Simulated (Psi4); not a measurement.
**revPBE/def2-TZVP (core potential) run of SiH3I (SMILES [SiH3]I)**

Aim: the vertical ionisation energy of SiH3I at revPBE/def2-TZVP (core potential), from 2 runs. 

Program for the calculation: Psi4 1.11.

10 further runs of the same task are left out: 8 that didn't finish, 2 set aside as unsound or not needed.

## Step 1: Starting point

SiH3I has 5 atoms, charge 0, and is taken as a singlet. SMILES: `[SiH3]I`. The shape is that of a PBE0-D4/def2-TZVP optimisation.

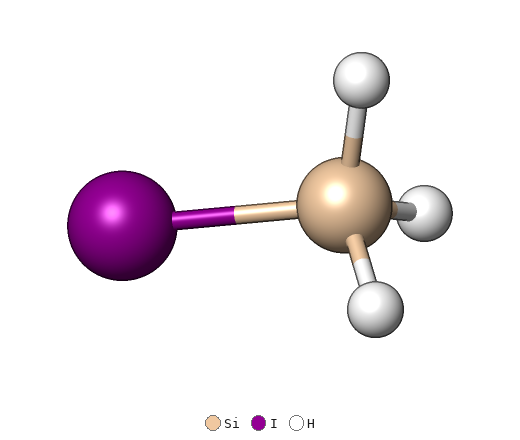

Viewed from a chosen angle; silicon light orange, iodine purple, hydrogen white.

## Step 2: Energy and gradient at revPBE/def2-TZVP (core potential)

Input file job.py:

```python
import psi4

psi4.set_memory(1600000000)
psi4.set_num_threads(1)
psi4.core.set_output_file('run.log', False)

mol = psi4.geometry("""
Si    -0.165600     0.069300    -0.077300
I      1.907700    -0.923300     0.737800
H     -1.144400     0.089000     1.033900
H     -0.671300    -0.755700    -1.198400
H      0.123500     1.447000    -0.537300
units angstrom
symmetry c1
no_reorient
no_com
""")

options = {'basis': 'def2-TZVP', 'reference': 'rks', 'puream': True, 'e_convergence': 1e-09, 'd_convergence': 1e-08, 'scf_type': 'pk', 'dft_radial_points': 99, 'dft_spherical_points': 590}
psi4.set_options(options)

E, wfn = psi4.gradient("revpbe", return_wfn=True)
psi4.oeprop(wfn, "MAYER_INDICES", "LOWDIN_CHARGES", "MULLIKEN_CHARGES")
print('gradient / Eh bohr^-1')
print(E.np.round(6))
print(f'energy = {wfn.energy():.10f} Eh')
for k, v in sorted(psi4.core.scalar_variables().items()):
    print(f'{k:45s} {v:18.10f}')
```

Command:

```
$ python job.py
```

run.log:

```text
[...]
    !!!  WARNING: ECP capability is in beta. Please check occupations closely.  !!!
[...]
  Running in c1 symmetry.
[...]
  Nuclear repulsion =  103.891267766169136
[...]
  Multiplicity = 1
[...]
  Nalpha       = 21
  Nbeta        = 21
[...]
    Number of basis functions: 105
[...]
   @RKS iter   1:  -588.71039068713833   -2.06215e+00   8.48768e-03 DIIS/ADIIS
[...]
   @RKS iter  11:  -589.02010834291457   -8.52651e-12   2.97512e-09 DIIS
[...]
    Orbital Energies [Eh]
    ---------------------
    Doubly Occupied:
       1A    -65.449542     2A     -6.610407     3A     -5.085732
       4A     -4.675735     5A     -4.667283     6A     -4.667283
       7A     -3.492753     8A     -3.488802     9A     -3.488802
      10A     -1.812062    11A     -1.809223    12A     -1.809223
      13A     -1.802229    14A     -1.802228    15A     -0.644881
      16A     -0.492829    17A     -0.334027    18A     -0.334024
      19A     -0.312360    20A     -0.241171    21A     -0.241170
[...]
  @RKS Final Energy:  -589.02010834291457
   => Energetics <=
    Nuclear Repulsion Energy =            103.8912677661691362
    One-Electron Energy =               -1128.0689224290529182
    Two-Electron Energy =                 479.3915473961965290
    DFT Exchange-Correlation Energy =     -44.2340010762274503
    Empirical Dispersion Energy =           0.0000000000000000
    VV10 Nonlocal Energy =                  0.0000000000000000
    Total Energy =                       -589.0201083429145683
[...]
 Multipole Moments:
 ------------------------------------------------------------------------------------
     Multipole            Electronic (a.u.)      Nuclear  (a.u.)        Total (a.u.)
 ------------------------------------------------------------------------------------
 L = 1.  Multiply by 2.5417464519 to convert [e a0] to [Debye]
 Dipole X            :        -82.8853283           82.5468276           -0.3385007
 Dipole Y            :         40.4736748          -40.3116377            0.1620371
 Dipole Z            :        -31.6178209           31.4847270           -0.1330939
 Magnitude           :                                                    0.3981868
[...]
  -Total Gradient:
     Atom            X                  Y                   Z
    ------   -----------------  -----------------  -----------------
       1        0.001167969010    -0.000565428855     0.000459340847
       2       -0.005651454788     0.002707519257    -0.002221071036
       3        0.003057651260    -0.000255889202    -0.002818787702
       4        0.001783084387     0.002012328831     0.003179082610
       5       -0.000349000888    -0.003902930479     0.001404860718
[...]
  Mulliken Charges: (a.u.)
   Center  Symbol    Alpha    Beta     Spin     Total
       1    SI     6.92022  6.92022  0.00000  0.15955
       2     I    12.56942 12.56942  0.00000 -0.13884
       3     H     0.50345  0.50345  0.00000 -0.00690
       4     H     0.50345  0.50345  0.00000 -0.00690
       5     H     0.50345  0.50345  0.00000 -0.00690
   Total alpha = 21.00000, Total beta = 21.00000, Total charge = -0.00000
  Lowdin Charges: (a.u.)
   Center  Symbol    Alpha    Beta     Spin     Total
       1    SI     7.01504  7.01504  0.00000 -0.03008
[...]
```

On the terminal:

```text
gradient / Eh bohr^-1
[[ 0.001168 -0.000565  0.000459]
 [-0.005651  0.002708 -0.002221]
 [ 0.003058 -0.000256 -0.002819]
 [ 0.001783  0.002012  0.003179]
 [-0.000349 -0.003903  0.001405]]
energy = -589.0201083429 Eh
CURRENT ENERGY                                   -589.0201083429
CURRENT REFERENCE ENERGY                         -589.0201083429
DD SOLVATION ENERGY                                 0.0000000000
DFT FUNCTIONAL TOTAL ENERGY                      -589.0201083429
DFT TOTAL ENERGY                                 -589.0201083429
DFT VV10 ENERGY                                     0.0000000000
DFT XC ENERGY                                     -44.2340010762
GRID ELECTRONS ALPHA                               21.0000000082
GRID ELECTRONS BETA                                21.0000000082
GRID ELECTRONS TOTAL                               42.0000000164
NUCLEAR REPULSION ENERGY                          103.8912677662
ONE-ELECTRON ENERGY                             -1128.0689224291
PCM POLARIZATION ENERGY                             0.0000000000
PE ENERGY                                           0.0000000000
SCF ITERATION ENERGY                             -589.0201083429
SCF ITERATIONS                                     11.0000000000
SCF TOTAL ENERGY                                 -589.0201083429
TWO-ELECTRON ENERGY                               479.3915473962
XC GRID RADIAL POINTS                              99.0000000000
XC GRID SPHERICAL POINTS                          590.0000000000
XC GRID TOTAL POINTS                           275501.0000000000
```

Run time: 35 s. Hardware: 1 thread of Intel Xeon Platinum 8259CL at 2.50GHz (Skylake/Cascade Lake), shared host; peak memory 0.62 GiB.

## Step 3: The doublet cation

Input file input.json:

```json
{
 "schema_name": "qcschema_input",
 "schema_version": 1,
 "molecule": {
  "schema_name": "qcschema_molecule",
  "schema_version": 2,
  "symbols": ["Si", "I", "H", "H", "H"],
  "geometry": [-0.31293865, 0.13095802, -0.14607583, 3.60503053, -1.74478413, 1.39423993, -2.16260258, 0.16818563, 1.95378784, -1.26857315, -1.42806603, -2.26464779, 0.23338118, 2.7344337, -1.01534985],
  "molecular_charge": 1,
  "molecular_multiplicity": 2,
  "fix_symmetry": "c1"
 },
 "driver": "gradient",
 "model": {
  "method": "revpbe",
  "basis": "def2-TZVP"
 },
 "keywords": {
  "reference": "uks",
  "puream": true,
  "e_convergence": 1e-09,
  "d_convergence": 1e-08,
  "scf_type": "pk",
  "dft_radial_points": 99,
  "dft_spherical_points": 590,
  "maxiter": 100,
  "scf_properties": ["QUADRUPOLE", "LOWDIN_CHARGES", "WIBERG_LOWDIN_INDICES"]
 }
}
```

Command:

```
$ psi4 --qcschema input.json -n 1 --memory 1600MB
```

stdout (excerpt; [...] marks lines left out):

```text
[...]
    !!!  WARNING: ECP capability is in beta. Please check occupations closely.  !!!
[...]
  Running in c1 symmetry.
[...]
  Nuclear repulsion =  103.891267759660039
[...]
  Multiplicity = 2
[...]
  Nalpha       = 21
  Nbeta        = 20
[...]
    Number of basis functions: 105
[...]
   @UKS iter   1:  -588.46424621683548   -1.81608e+00   7.30194e-03 DIIS/ADIIS
[...]
   @UKS iter  34:  -588.66121265068648   -6.25278e-12   2.36938e-09 DIIS
[...]
   @S^2 Observed:                7.530955794E-01
[...]
  @UKS Final Energy:  -588.66121265068648
   => Energetics <=
    Nuclear Repulsion Energy =            103.8912677596600389
    One-Electron Energy =               -1117.4695647160365297
    Two-Electron Energy =                 468.8743352678535530
    DFT Exchange-Correlation Energy =     -43.9572509621635703
    Empirical Dispersion Energy =           0.0000000000000000
    VV10 Nonlocal Energy =                  0.0000000000000000
    Total Energy =                       -588.6612126506864797
[...]
 Multipole Moments:
 ------------------------------------------------------------------------------------
     Multipole            Electronic (a.u.)      Nuclear  (a.u.)        Total (a.u.)
 ------------------------------------------------------------------------------------
 L = 1.  Multiply by 2.5417464519 to convert [e a0] to [Debye]
 Dipole X            :         34.9519280          -35.9529848           -1.0010569
 Dipole Y            :        -16.8182069           17.2127590            0.3945522
 Dipole Z            :         13.7726169          -14.1345210           -0.3619040
 Magnitude           :                                                    1.1352360
 L = 2.  Multiply by 1.3450342976 to convert [e a0^2] to [Debye ang]
 Quadrupole XX       :       -221.1401606          201.1567598          -19.9834008
 Quadrupole XY       :         87.7523173          -91.2437003           -3.4913829
[...]
  -Total Gradient:
     Atom            X                  Y                   Z
    ------   -----------------  -----------------  -----------------
       1        0.018178249247    -0.023593615114     0.012718147344
       2       -0.013221549312     0.008964818760    -0.006183819782
       3        0.001143165073     0.005440269272    -0.009036223583
       4       -0.001441674654     0.010049213948     0.003145040378
       5       -0.004649830499    -0.000864979594    -0.000639722144
[...]
```

The result, in JSON:

```text
{
 "driver": "gradient",
 "model": {
  "method": "revpbe",
  "basis": "def2-TZVP"
 },
 "success": true,
 "return_result": [0.018178249246568644, -0.02359361511448972, 0.012718147343812368, -0.013221549311882491, 0.008964818760303583, -0.006183819781665774, 0.0011431650726954762, 0.005440269271548016, -0.009036223582982367, -0.0014416746539730324, 0.010049213947803726, 0.003145040377830824, -0.004649830499306909, -0.0008649795939096316, -0.0006397221438922823],
 "properties": {
  "calcinfo_nbasis": 105,
  "calcinfo_nmo": 105,
  "calcinfo_nalpha": 21,
  "calcinfo_nbeta": 20,
  "calcinfo_natom": 5,
  "nuclear_repulsion_energy": 103.89126775966004,
  "return_energy": -588.6612126506865,
  "return_gradient": [0.018178249246568644, -0.02359361511448972, 0.012718147343812368, -0.013221549311882491, 0.008964818760303583, -0.006183819781665774, 0.0011431650726954762, 0.005440269271548016, -0.009036223582982367, -0.0014416746539730324, 0.010049213947803726, 0.003145040377830824, -0.004649830499306909, -0.0008649795939096316, -0.0006397221438922823],
  "scf_one_electron_energy": -1117.4695647160365,
  "scf_two_electron_energy": 468.87433526785355,
  "scf_xc_energy": -43.95725096216357,
  "scf_dipole_moment": [-1.0010568750709083, 0.39455217768995965, -0.3619040410270582],
  "scf_total_energy": -588.6612126506865,
  "scf_total_gradient": [0.018178249246568644, -0.02359361511448972, 0.012718147343812368, -0.013221549311882491, 0.008964818760303583, -0.006183819781665774, 0.0011431650726954762, 0.005440269271548016, -0.009036223582982367, -0.0014416746539730324, 0.010049213947803726, 0.003145040377830824, -0.004649830499306909, -0.0008649795939096316, -0.0006397221438922823],
  "scf_iterations": 34
 }
}
```

Wall time 82 s (1 thread of Intel Xeon Platinum 8259CL at 2.50GHz (Skylake/Cascade Lake), shared host); peak memory 0.63 GiB.

## Step 4: Outcome

At revPBE/def2-TZVP (core potential):

| quantity | value |
| --- | --- |
| singlet SiH3I: total energy | -589.02011 Eh |
| singlet SiH3I: dipole moment | 1.01 D |
| singlet SiH3I: HOMO energy | -6.56 eV |
| singlet SiH3I: LUMO energy | -1.55 eV |
| singlet SiH3I: HOMO–LUMO gap | 5.02 eV |
| singlet SiH3I: largest force on an atom | 0.342 eV/Å |
| doublet cation: total energy | -588.66121 Eh |
| doublet cation: HOMO energy (highest over α and β) | -13.00 eV |
| doublet cation: LUMO energy (lowest over α and β) | -12.90 eV |
| doublet cation: ⟨S²⟩ | 0.753 |
| doublet cation: largest force on an atom | 1.665 eV/Å |
| vertical ionisation energy (to the doublet cation) | 9.766 eV |

The vertical ionisation energy comes to 9.77 eV (225 kcal/mol). The largest force (singlet SiH3I) is 0.34 eV/Å: the shape isn't a stationary point for this species at this level. −ε(HOMO) before ionisation, 6.56 eV, is 3.20 eV below this ionisation energy. Mulliken charges (singlet SiH3I) run from -0.14 on I2 to +0.16 on Si1.
